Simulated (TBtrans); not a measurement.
# Transmission: C chain with one O atom in line

The transmission of a C chain with one O atom in line, at zero bias (PBE in SIESTA and TBtrans, DZP basis). The grey steps count the channels that the perfect lead has open at each energy, the most that could pass. Both spins are treated alike.

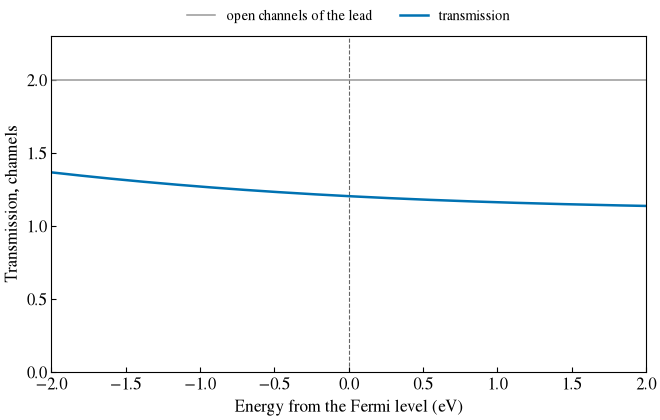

At the Fermi level the lead offers two channels for each spin, of which 1.20 get through. That makes a conductance of 1.20 G₀ (G₀ = 2e²/h). The leads are straight, evenly spaced chains, which a free chain of such atoms needn't be.

Values given without a source come from calculations.

The run (TBtrans, transmission, PBE, C16O, 17 atoms, k-mesh 1×1×2, basis DZP, transverse mesh 1×1) took 14 s on 1 thread of Intel Xeon at 2.70GHz, shared host. The earlier runs whose files it reads are not counted.
